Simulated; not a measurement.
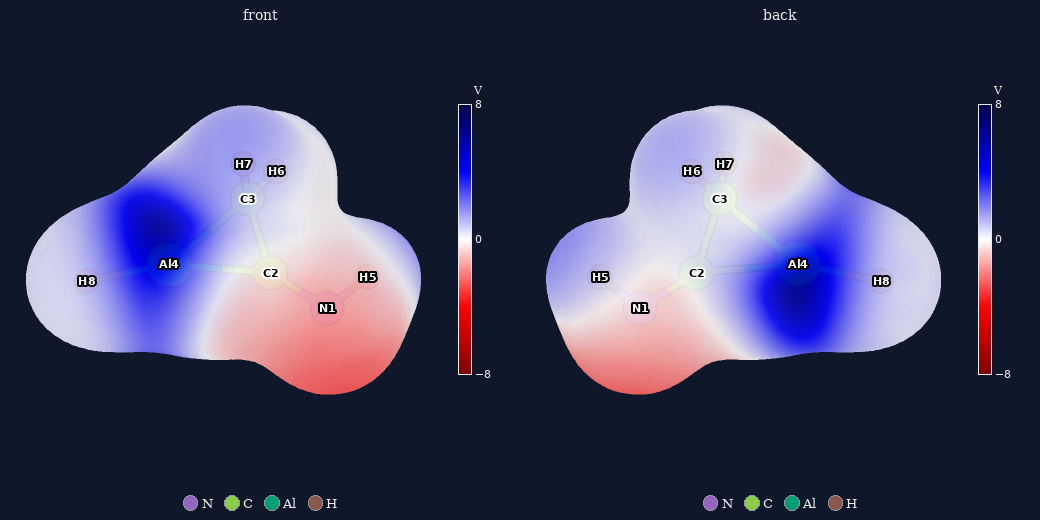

The picture shows: C$_{2}$H$_{4}$AlN (SMILES N=[C]1[CH2][AlH]1). The electrostatic potential painted on the density surface at 0.004 e/bohr³, seen from the front and from behind; the colour scale runs from red (negative) to blue (positive).

Geometry: PBE0-D4/def2-TZVP.

These are results of RKS PBE0-D4/def2-TZVPP, not measurements.

```
atom    x (Å)    y (Å)    z (Å)
   N  -1.2791   1.0513  -0.9773
   C  -0.4937   0.1639  -0.5492
   C   0.7358   0.2031   0.3461
  Al  -0.1859  -1.5037   0.3304
   H  -0.9189   1.9932  -0.7737
   H   0.9212   1.0662   0.9879
   H   1.6294  -0.0357  -0.2542
   H  -0.3164  -2.9956   0.8342
```

Q: Where is the surface potential most negative and most positive?

A: The most negative region (about −2.5 V, or −58 kcal/mol for a unit charge) lies over N1, the most positive (about +5.9 V, or +136 kcal/mol for a unit charge) over Al4. N1 is a likely acceptor of a hydrogen bond.

Cost: the PBE0-D4/def2-TZVPP single point behind this (8 atoms in its input) took 2.6 s on 2 threads of Arm Neoverse V1. Launch command: `dft run in.yaml --threads 2 --pin off --events-out ev --progress --plain --max-ram 4352MiB`. The host was shared, and the program was a development build.
